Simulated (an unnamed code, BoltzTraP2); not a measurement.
# Band extrema and thermoelectric coefficients of K3SBr (invented, antiperovskite type)

How do electrons and holes move in K3SBr (invented, antiperovskite type)? Find the band edges, their curvature and the transport coefficients against doping.

Main program and level: unnamed code; DFT PBE, scalar-relativistic, plane waves, PAW.

### 1. Starting point

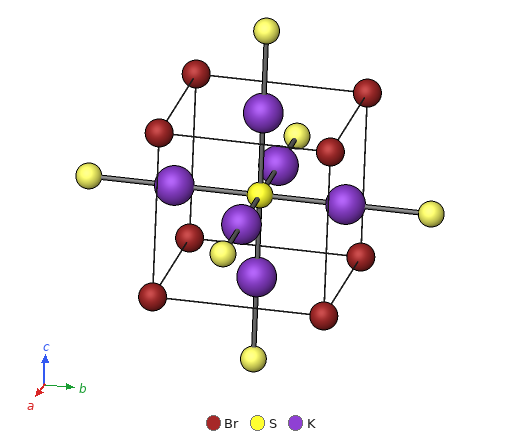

The cell as given, slightly off an axis (bromine red, sulfur yellow, potassium purple). Some periodic images of atoms are drawn too.

### 2. A first look on a coarse mesh

A coarse mesh with broad smearing shows cheaply whether there is a gap and how far the cell is from rest. The later settings follow from it.

Contents of input.yaml:

```yaml
crystal:
  lattice:
    - [6.44, 0.0, 0.0]
    - [0.0, 6.44, 0.0]
    - [0.0, 0.0, 6.44]
  atoms:
    - { symbol: Br, position: [0.0, 0.0, 0.0] }
    - { symbol: S, position: [0.5, 0.5, 0.5] }
    - { symbol: K, position: [0.5, 0.5, 0.0] }
    - { symbol: K, position: [0.5, 0.0, 0.5] }
    - { symbol: K, position: [0.0, 0.5, 0.5] }
kpoints:
  mp_grid: { grid: [4, 4, 4] }
hamiltonian:
  xc: pbe
scf:
  occupations: { method: gaussian, width: 0.1 }
output:
  forces: true
  stress: true
  eigenvalues: true
```

Command:

```sh
> dft run input.yaml --threads 4 --pin off --max-ram 9216MiB --backend cpu --events-out ev --progress --plain --runs-dir out
```

Numbers of over 12 decimals in the logs are rounded to 6 here.

The log of the run:

```text
Engine: dft, aarch64-unknown-linux-gnu
Pseudopotentials: kind: paw
Pseudopotential: Br, paw, valence charge 7, recommended cutoff 420 eV (normal), Br.paw
Pseudopotential: S, paw, valence charge 6, recommended cutoff 420 eV (normal), S.paw
Pseudopotential: K, paw, valence charge 9, recommended cutoff 420 eV (normal), K.paw
Functional definition: PBE
  parameter kappa = 0.804
  parameter beta = 0.066725
  exchange = pbe_x(kappa = kappa, mu = beta*pi^2/3)
  correlation = pbe_c(beta = beta)
Crystal: 5 atoms, lattice volume = 267.090 Å³
Basis set: ecut = 420 eV, 5185 PW (Γ), exchange–correlation on 90×90×90 points (8 copies of the dense FFT grid, shifted against one another)
Bands: 25, of which v1, the nominal top of the filled ones, is band 20 counted from 1 (19 counted from 0)
Symmetry: 48 space group operations
Space group: Pm-3m (ITA 221), of the structure as read, at distance tolerance 6.4e-5 Å
k-points: 10 of 64
Non-local potential: Br, projectors of the file, l = 0: 2, l = 1: 2, l = 2: 2
Non-local potential: S, projectors of the file, l = 0: 2, l = 1: 2, l = 2: 2
Non-local potential: K, projectors of the file, l = 0: 3, l = 1: 2, l = 2: 2
PAW form: soft (Blöchl's): semilocal exchange-correlation on the pseudo side does not see the compensation charge
PAW one-centre angular grid: Br, 110 points (default); XC on 64 Gauss nodes
PAW one-centre angular grid: S, 110 points (default); XC on 64 Gauss nodes
PAW one-centre angular grid: K, 110 points (default); XC on 64 Gauss nodes
Initial density: superposition of atomic densities (neutral atoms: chi_scale 0, normalization atom), corrected by the library's trained network
Initial wavefunctions: pseudopotential atomic-orbital guess
Functional: x = pbe(κ = 0.804, μ = 0.219515), c = pbe(β = 0.066725)
SCF iter   1: F=—  HF=-8304.386076 eV  |F-HF|=—  |Δ(HF+E_count)|=         —  Δρ=8.67e-4  dr2=4.75e-3  ethr=1.77e-3  ⟨swp⟩=6.5  Hψ=1339  notcnv=0
preconditioner: auto → Resta (q_TF=auto, 1.988 Å⁻¹)  ε∞=2.0  [insulator: Δε(μ)=1.692 eV  Ē_g=12.971 eV  σ=0.100 eV  W_gap=1.00  n_scr=32 (ndim 8)  ℏωp=13.2 eV  f_vac=0.264  D(μ)=0.00/eV (n_scr^D=0)  ε∞_Penn≈2.0]
SCF iter   2: F=—  HF=-8304.385083 eV  |F-HF|=—  |Δ(HF+E_count)|=   9.93e-4  Δρ=2.99e-4  dr2=2.08e-4  ethr=1.19e-5  ⟨swp⟩=2.0  Hψ=405  notcnv=0
SCF iter   3: F=—  HF=-8304.385380 eV  |F-HF|=—  |Δ(HF+E_count)|=   2.97e-4  Δρ=1.40e-4  dr2=5.76e-5  ethr=5.20e-7  ⟨swp⟩=2.0  Hψ=311  notcnv=0
SCF iter   4: F=—  HF=-8304.385302 eV  |F-HF|=—  |Δ(HF+E_count)|=   7.76e-5  Δρ=2.83e-5  dr2=3.39e-6  ethr=1.44e-7  ⟨swp⟩=2.0  Hψ=411  notcnv=0
SCF iter   5: F=—  HF=-8304.385309 eV  |F-HF|=—  |Δ(HF+E_count)|=   7.54e-6  Δρ=7.18e-6  dr2=3.37e-7  ethr=8.48e-9  ⟨swp⟩=2.4  Hψ=351  notcnv=0
SCF iter   6: F=-8304.385310 eV  HF=-8304.385310 eV  |F-HF|=5.38e-8  |Δ(HF+E_count)|=   7.30e-7  Δρ=2.73e-6  dr2=3.11e-8  ethr=2.50e-10  ⟨swp⟩=10.7  Hψ=1340  notcnv=0
SCF 1 converged in 6 iterations: F = -8304.385310 eV  dr2 = 3.11e-8
  greatest PAW one-centre occupation: 0.987 electrons in one spin orbital (limit 2), on the K atom at site 4 (counted from 0), in its partial waves of l = 0
SCF converged after 6 iterations
Free energy (F): -8304.385310 eV
Harris-Foulkes:  -8304.385310 eV  (|F-HF|=5.38e-8)
Internal energy: -8304.385310 eV  (E = F + TS)
E sigma→0 (E₀):  -8304.385310 eV
Fermi energy:    1.317579 eV
--- Per-component energies (eV) ---
  E_band       = -460.418276
  E_kinetic    = 997.682220
  E_local      = -2725.964665  (includes V_loc(G=0)·N_el)
  E_nonlocal   = 135.683870
  E_hartree    = 959.471044
  E_xc         = -765.994109
  E_vxc        = -684.023092  (∫ρ·V_xc dr)
  E_paw        = -5192.089469  (= ΣΔE_a)
  E_vpaw       = -102.738774  (= ΣTr[D̂ρ^β])
  E_aug_tail   = -0.000009  (compensation charges beyond the density's cutoff)
  E_ewald      = -1713.174192
  E_smearing   = -0.000000  (= −TS)
  E_closure    = -0.000000  (closes the sum)
  Σ components = -8304.385310   (vs F -8304.385310, Δ=0.00e0)
--- Forces (eV/Å), atoms counted from 1 ---
  atom   1  Br    -0.00000000    -0.00000000    -0.00000000
  atom   2  S      0.00000000    -0.00000000     0.00000000
  atom   3  K     -0.00000000    -0.00000000     0.00000000
  atom   4  K      0.00000000    -0.00000000     0.00000000
  atom   5  K      0.00000000    -0.00000000    -0.00000000
  max |Σ_I F_I| component: 4.43e-29 eV/Å
--- Stress (GPa, compression-positive) ---
       -1.664452       0.000000       0.000000
       -0.000000      -1.664452       0.000000
        0.000000       0.000000      -1.664452
  P = ⅓ Tr σ = -1.6645 GPa (-16.645 kbar)
--- Band table (eV; the first three rows and the last of 10) ---
  k-point 0: bands = [... 16 lower, -0.9004, 0.5022, 0.5022, 0.5022, 2.1258, 4.3743, 4.3743, 5.3682, ... 1 higher]
  k-point 1: bands = [... 16 lower, -0.8975, 0.2371, 0.4781, 0.4781, 2.5677, 4.3236, 4.6344, 5.4810, ... 1 higher]
  k-point 2: bands = [... 16 lower, -0.8945, 0.0173, 0.4543, 0.4543, 3.4398, 3.5858, 5.0942, 5.6104, ... 1 higher]
  k-point 9: bands = [... 16 lower, -0.9616, -0.0078, -0.0078, -0.0078, 4.8512, 4.8512, 4.8512, 4.9613, ... 1 higher]
```

It took 0.93 s on 4 threads of Arm Neoverse V2, shared host; peak memory 0.53 GiB; 3.3 s of CPU time.

Numbers from this step:

| Quantity | Value |
| --- | --- |
| free energy | -8304.3853 eV |
| pressure | -1.664 GPa |
| energy per atom | -1660.8771 eV |
| volume per atom | 53.42 Å³ |
| VBM k | 0, 0, 0 |
| CBM k | 0, 0, 0 |
| gap on the ground-state mesh | 1.624 eV |
| direct gap on the ground-state mesh | 1.624 eV |

The cell starts stretched (-1.7 GPa), and the mesh shows a gap of 1.62 eV.

### 3. Relaxing the structure, k-mesh 4×4×4

Gaps and masses hang on the geometry, which is therefore relaxed at this level first.

input.yaml, the sections that differ from step 2:

```yaml
scf:
  occupations: { method: gaussian, width: 0.02 }
output:
  forces: true
  stress: true
  eigenvalues: true
  write_density: true
  write_potential: true
  elf: true
  volumetric_format: npy
relax:
  adjacent_minimum: "off"
  f_tol: 0.005
  max_steps: 80
  cell: { stress_tol: 0.05 }
# crystal, kpoints, hamiltonian: as in step 2
```

The log of the run:

```text
[...]
Crystal: 5 atoms, lattice volume = 267.090 Å³
Basis set: ecut = 420 eV, 5185 PW (Γ), exchange–correlation on 90×90×90 points (8 copies of the dense FFT grid, shifted against one another)
Bands: 25, of which v1, the nominal top of the filled ones, is band 20 counted from 1 (19 counted from 0)
Symmetry: 48 space group operations
[...]
k-points: 10 of 64
[...]
SCF iter   1: F=—  HF=-8304.386066 eV  |F-HF|=—  |Δ(HF+E_count)|=         —  Δρ=8.68e-4  dr2=4.75e-3  ethr=1.77e-3  ⟨swp⟩=7.5  Hψ=1405  notcnv=0
[...]
SCF iter   6: F=-8304.385310 eV  HF=-8304.385310 eV  |F-HF|=5.49e-8  |Δ(HF+E_count)|=   7.45e-7  Δρ=2.70e-6  dr2=3.06e-8  ethr=2.50e-10  ⟨swp⟩=14.7  Hψ=1961  notcnv=0
SCF 1 converged in 6 iterations: F = -8304.385310 eV  dr2 = 3.06e-8
[...]
relax step   1: F+E_penalty+E_count = -8304.38531025 eV  Δ(F+E_penalty+E_count) = +0.000e0 eV  max|allowed force component| = 3.134e-29 eV/Å  Δτ_max = 0.0000 Å  P = -1.664 GPa  Ω = 267.090 Å³  (6 SCF iters, dr2 threshold 1.00e-7 eV, accepted)
Crystal: 5 atoms, lattice volume = 254.281 Å³
Basis set: ecut = 420 eV, 4945 PW (Γ), exchange–correlation on 90×90×90 points (8 copies of the dense FFT grid, shifted against one another)
[...]
iter 1 solved again at ethr=5.19e-5 eV; its pass at ethr=3.10e-3 eV (dr2=2.07e-2 eV) is discarded
[...]
SCF iter   6: F=-8304.509694 eV  HF=-8304.509694 eV  |F-HF|=3.13e-7  |Δ(HF+E_count)|=   7.23e-6  Δρ=7.88e-6  dr2=2.37e-7  ethr=1.25e-9  ⟨swp⟩=9.6  Hψ=2062  notcnv=0
SCF 2 converged in 6 iterations: F = -8304.509694 eV  dr2 = 2.37e-7
[...]
relax step   2: F+E_penalty+E_count = -8304.50969396 eV  Δ(F+E_penalty+E_count) = -1.244e-1 eV  max|allowed force component| = 1.211e-29 eV/Å  Δτ_max = 0.0000 Å  P = -1.430 GPa  Ω = 254.281 Å³  energy of the carried Pulay correction = +1.382e-4 eV  (6 SCF iters, dr2 threshold 5.00e-7 eV, accepted)
Crystal: 5 atoms, lattice volume = 218.320 Å³
Basis set: ecut = 420 eV, 4337 PW (Γ), exchange–correlation on 90×90×90 points (8 copies of the dense FFT grid, shifted against one another)
[...]
SCF iter   7: F=-8304.710279 eV  HF=-8304.710279 eV  |F-HF|=3.04e-7  |Δ(HF+E_count)|=   2.58e-6  Δρ=4.86e-6  dr2=7.37e-8  ethr=1.25e-9  ⟨swp⟩=14.8  Hψ=2105  notcnv=0
SCF 3 converged in 7 iterations: F = -8304.710279 eV  dr2 = 7.37e-8
relax step   3: F+E_penalty+E_count = -8304.71027906 eV  Δ(F+E_penalty+E_count) = -2.006e-1 eV  max|allowed force component| = 1.996e-29 eV/Å  Δτ_max = 0.0000 Å  P = -0.164 GPa  Ω = 218.320 Å³  energy of the carried Pulay correction = +5.652e-4 eV  (7 SCF iters, dr2 threshold 5.00e-7 eV, accepted)
[...]
relax step   4: F+E_penalty+E_count = -8304.71168897 eV  Δ(F+E_penalty+E_count) = -1.410e-3 eV  max|allowed force component| = 3.616e-30 eV/Å  Δτ_max = 0.0000 Å  P = +0.056 GPa  Ω = 214.405 Å³  energy of the carried Pulay correction = +6.156e-4 eV  (6 SCF iters, dr2 threshold 6.70e-8 eV, accepted)
[...]
relax step   5: F+E_penalty+E_count = -8304.71184472 eV  Δ(F+E_penalty+E_count) = -1.557e-4 eV  max|allowed force component| = 1.245e-29 eV/Å  Δτ_max = 0.0000 Å  P = -0.001 GPa  Ω = 215.393 Å³  energy of the carried Pulay correction = +6.028e-4 eV  (6 SCF iters, dr2 threshold 7.93e-9 eV, accepted)
[...]
SCF iter   5: F=-8304.711102 eV  HF=-8304.711102 eV  |F-HF|=1.09e-11  |Δ(HF+E_count)|=  1.95e-10  Δρ=9.58e-8  dr2=8.63e-12  ethr=1.00e-12  ⟨swp⟩=6.1  Hψ=1194  notcnv=0
SCF 6 converged in 5 iterations: F = -8304.711102 eV  dr2 = 8.63e-12
relax step   6: F+E_penalty+E_count = -8304.71110170 eV  Δ(F+E_penalty+E_count) = +7.430e-4 eV  max|allowed force component| = 1.003e-29 eV/Å  Δτ_max = 0.0000 Å  P = -0.001 GPa  Ω = 215.393 Å³  stress off target by 1.38e-3 GPa  SCF on the basis re-selected at this cell (its energy is not comparable with the rows above)  (5 SCF iters)
basis re-selected at this cell: Δ(F+E_penalty+E_count) = +7.430e-4 eV, ΔP = +0.000 GPa vs the last step (what re-selecting the basis moved, of the pressure what is left beyond the Pulay correction that the steps carried, after the strain that the cell walked since its last selection, with what the two solves' SCF thresholds leave and, on support functions, any second-order correction that the steps lacked; it is no m [...]
SCF converged after 5 iterations
Free energy (F): -8304.711102 eV
[...]
Internal energy: -8304.711102 eV  (E = F + TS)
E sigma→0 (E₀):  -8304.711102 eV
Fermi energy:    2.465899 eV
[...]
--- Stress (GPa, compression-positive) ---
       -0.001382       0.000000      -0.000000
        0.000000      -0.001382       0.000000
       -0.000000       0.000000      -0.001382
  P = ⅓ Tr σ = -0.0014 GPa (-0.014 kbar)
--- Band table (eV; the first three rows and the last of 10) ---
  k-point 0: bands = [... 16 lower, -0.1782, 1.6032, 1.6032, 1.6032, 3.3283, 5.5256, 5.5256, 6.4256, ... 1 higher]
  k-point 1: bands = [... 16 lower, -0.1781, 1.2101, 1.5594, 1.5594, 3.8570, 5.6506, 5.8167, 6.5837, ... 1 higher]
  k-point 2: bands = [... 16 lower, -0.1779, 0.8846, 1.5170, 1.5170, 4.7234, 5.1944, 6.2757, 6.8177, ... 1 higher]
  k-point 9: bands = [... 16 lower, -0.2691, 0.8070, 0.8070, 0.8070, 6.2251, 6.2771, 6.2771, 6.2771, ... 1 higher]
--- Relaxed structure (5 steps of the walk, 5 accepted, 1 SCFs on fresh bases) ---
  F+E_penalty+E_count = -8304.71110170 eV   max|allowed force component| = 1.003e-29 eV/Å   (the final SCF, on the basis selected at the relaxed cell)
  cell:  # Å, volume = 215.3931 Å³
    - [5.994375, 0, 0]
    - [0, 5.994375, 0]
    - [0, 0, 5.994375]
  atoms:
    - { symbol: Br, position: [0, 0, 0] }
    - { symbol: S, position: [0.5, 0.5, 0.5] }
    - { symbol: K, position: [0.5, 0.5, 0] }
    - { symbol: K, position: [0.5, 0, 0.5] }
    - { symbol: K, position: [0, 0.5, 0.5] }
```

The job ended after 6.5 s (4 threads; peak memory 0.56 GiB).

Relaxation path:

| step | energy less that of the first step (eV) | largest force component (eV/Å) | pressure (GPa) | volume (Å³) |
| --- | --- | --- | --- | --- |
| 1 | 0.0000 | 0.0000 | -1.66 | 267.09 |
| 2 | -0.1244 | 0.0000 | -1.43 | 254.28 |
| 3 | -0.3250 | 0.0000 | -0.16 | 218.32 |
| 4 | -0.3264 | 0.0000 | 0.06 | 214.40 |
| 5 | -0.3265 | 0.0000 | 0.00 | 215.39 |
| 6* | -0.3258 | 0.0000 | 0.00 | 215.39 |

Relaxation steps marked * repeat the geometry before them on a plane-wave basis chosen anew for their cell, so energy and pressure can jump there.

The run keeps the 48 symmetry operations that it works with, so distortions that break them were not tested.

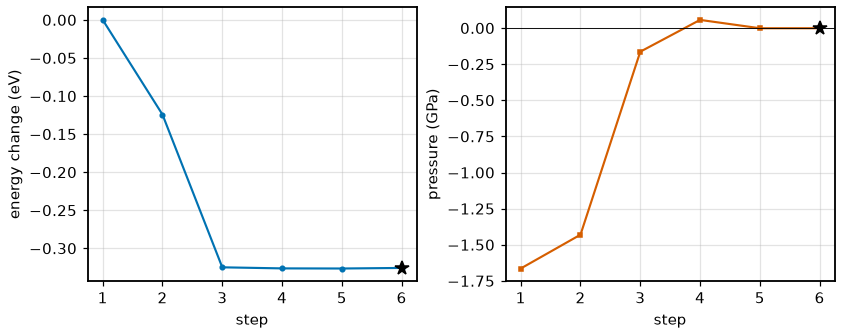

Energy and pressure along the relaxation. Stars mark steps on a basis chosen anew.

| conventional cell, symmetrised | before | after | change |
| --- | --- | --- | --- |
| a (Å) | 6.440 | 5.994 | -6.9 % |
| b (Å) | 6.440 | 5.994 | -6.9 % |
| c (Å) | 6.440 | 5.994 | -6.9 % |
| volume (Å³/atom) | 53.42 | 43.08 | -19.4 % |

Final coordinates:

```xyz
5
Lattice="5.9944 0.0000 0.0000 0.0000 5.9944 0.0000 0.0000 0.0000 5.9944" Properties=species:S:1:pos:R:3 pbc="T T T"
Br    0.0000    0.0000    0.0000
S     2.9972    2.9972    2.9972
K     2.9972    2.9972    0.0000
K     2.9972    0.0000    2.9972
K     0.0000    2.9972    2.9972
```

This step gave:

```yaml
free_energy: -8304.7111 eV
pressure: -0.001382 GPa
energy_per_atom: -1660.9422 eV
volume_per_atom: 43.08 Å³
gap_on_the_ground_state_mesh: 1.725 eV
direct_gap_on_the_ground_state_mesh: 1.725 eV
```

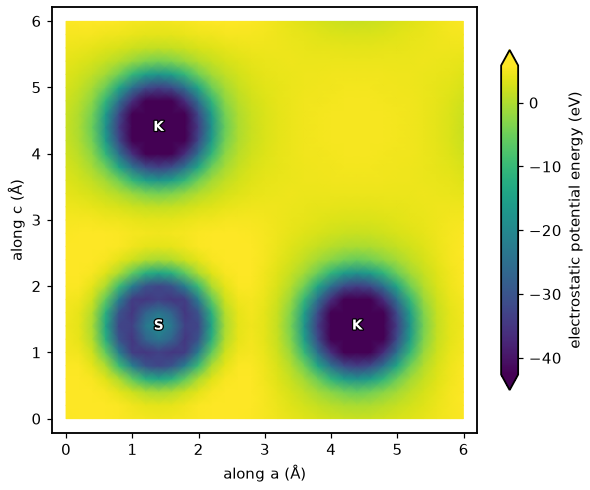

Electrostatic potential energy in the ac plane at fractional y = 0.500, with atoms of S and K within 0.2 Å of it. With pseudopotentials it is smooth inside the atoms' cores, unlike the true potential. The map starts off the cell's origin, so that atoms lie inside it.

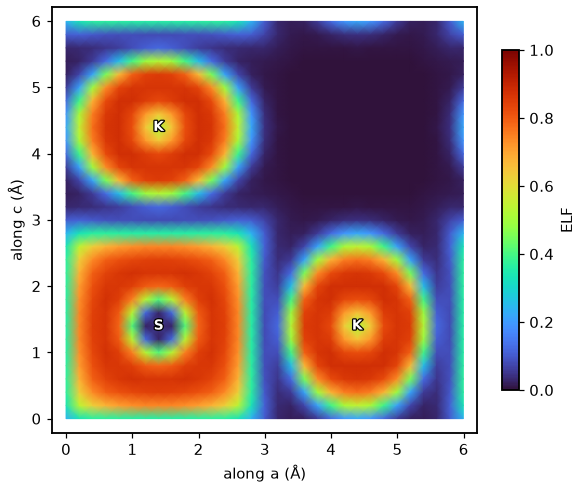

ELF in the ac plane at fractional y = 0.500, with atoms of S and K within 0.2 Å of it. It is the smooth field of the valence electrons, not physical close to the nuclei. The map starts off the cell's origin, so that atoms lie inside it.

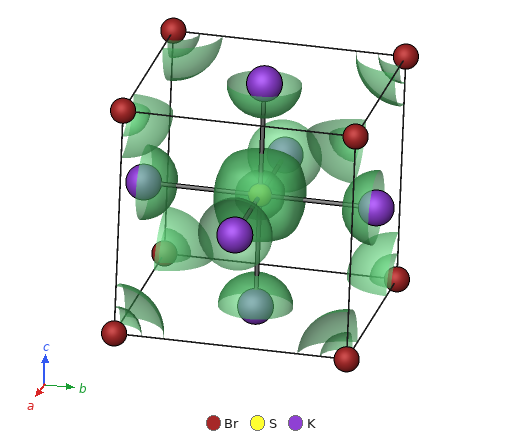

Surface of ELF = 0.8.

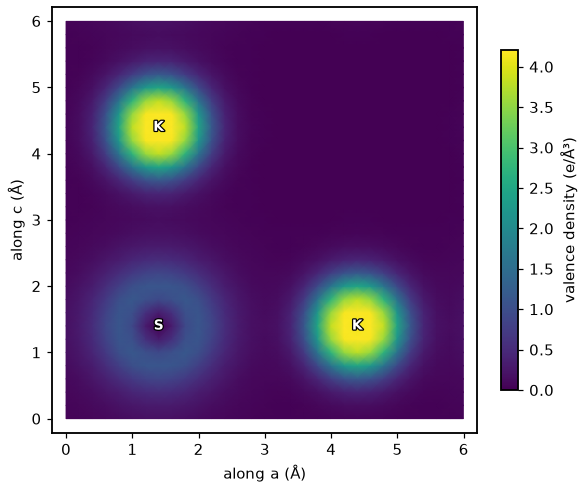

Valence density in the ac plane at fractional y = 0.500, with atoms of S and K within 0.2 Å of it. It is the smooth field of the valence electrons, not physical close to the nuclei. The map starts off the cell's origin, so that atoms lie inside it.

The cell shrank by 19.4 % in volume.

### 4. Relaxing the structure, k-mesh 6×6×6

This relaxation starts from the cell in which the run before ended, with a plane-wave basis chosen for that cell.

Changes to input.yaml since step 3:

```diff
@@ -2,5 +2,5 @@
   lattice:
-    - [6.44, 0.0, 0.0]
-    - [0.0, 6.44, 0.0]
-    - [0.0, 0.0, 6.44]
+    - [5.9943754532, 0.0, 0.0]
+    - [0.0, 5.9943754532, 0.0]
+    - [0.0, 0.0, 5.9943754532]
   atoms:
@@ -12,3 +12,3 @@
 kpoints:
-  mp_grid: { grid: [4, 4, 4] }
+  mp_grid: { grid: [6, 6, 6] }
 hamiltonian:
```

The log of the run:

```text
[...]
Crystal: 5 atoms, lattice volume = 215.393 Å³
Basis set: ecut = 420 eV, 4169 PW (Γ), exchange–correlation on 90×90×90 points (8 copies of the dense FFT grid, shifted against one another)
Bands: 25, of which v1, the nominal top of the filled ones, is band 20 counted from 1 (19 counted from 0)
Symmetry: 48 space group operations
[...]
k-points: 20 of 216
[...]
cell:  # Å, volume = 215.3931 Å³
    - [5.9943754532, 0.0, 0.0]
    - [0.0, 5.9943754532, 0.0]
    - [0.0, 0.0, 5.9943754532]
  atoms:
    - { symbol: Br, position: [0.0, 0.0, 0.0] }
    - { symbol: S, position: [0.500000, 0.500000, 0.500000] }
    - { symbol: K, position: [0.500000, 0.500000, 0.0] }
    - { symbol: K, position: [0.500000, 0.0, 0.500000] }
    - { symbol: K, position: [0.0, 0.500000, 0.500000] }
[key lines of the parts left out:]
SCF converged after 5 iterations
Free energy (F): -8304.711583 eV
Fermi energy:    2.465400 eV
P = ⅓ Tr σ = -0.0025 GPa (-0.025 kbar)
```

Elapsed: 3.7 s, on 4 threads; peak memory 0.55 GiB.

Little changed from the start: no atom moved by 0.005 Å and no cell edge by 0.1 %.

Numbers from this step:

```yaml
free_energy: -8304.7116 eV
pressure: -0.002511 GPa
energy_per_atom: -1660.9423 eV
gap_on_the_ground_state_mesh: 1.726 eV
direct_gap_on_the_ground_state_mesh: 1.726 eV
```

The value for the gap on the ground-state mesh stays at 1.73 eV, as in step 3 (changed since: k-mesh 6×6×6).

### 5. Tighter thresholds

The runs that follow take small differences, which need a base closer to rest than an ordinary relaxation gives.

input.yaml, the sections that differ from step 4:

```yaml
scf:
  occupations: { method: fixed }
output:
  forces: true
  stress: true
  eigenvalues: true
relax:
  adjacent_minimum: "off"
  f_tol: 0.001
  max_steps: 60
  cell: { stress_tol: 0.01 }
# crystal, kpoints, hamiltonian: as in step 4
```

The log of the run:

```text
[...]
Crystal: 5 atoms, lattice volume = 215.393 Å³
Basis set: ecut = 420 eV, 4169 PW (Γ), exchange–correlation on 90×90×90 points (8 copies of the dense FFT grid, shifted against one another)
Bands: 25, of which v1, the nominal top of the filled ones, is band 20 counted from 1 (19 counted from 0)
Symmetry: 48 space group operations
[...]
k-points: 20 of 216
[...]
cell:  # Å, volume = 215.3931 Å³
    - [5.9943754532, 0.0, 0.0]
    - [0.0, 5.9943754532, 0.0]
    - [0.0, 0.0, 5.9943754532]
  atoms:
    - { symbol: Br, position: [0.0, 0.0, 0.0] }
    - { symbol: S, position: [0.500000, 0.500000, 0.500000] }
    - { symbol: K, position: [0.500000, 0.500000, 0.0] }
    - { symbol: K, position: [0.500000, 0.0, 0.500000] }
    - { symbol: K, position: [0.0, 0.500000, 0.500000] }
[key lines of the parts left out:]
SCF converged after 6 iterations
Free energy (F): -8304.711583 eV
Fermi energy:    1.602340 eV
P = ⅓ Tr σ = -0.0025 GPa (-0.025 kbar)
```

Elapsed: 3.7 s, on 4 threads; peak memory 0.54 GiB.

Little changed from the start: no atom moved by 0.005 Å and no cell edge by 0.1 %.

Numbers from this step:

```yaml
pressure: -0.002510 GPa
```

(Part 1 of 3 ends here.)

[Launcher and loader lines and one remark on files are left out of these logs.]

[Logs are printed without paths, hosts, clocks, repeated set-up lines and the standing remarks that a program may print on its own settings, such as how far it seeks lower states.]

[Hosts, paths, dates, database ids (printed as entryN), source tags and the programs' standing remarks are cut or masked in the printed files.]
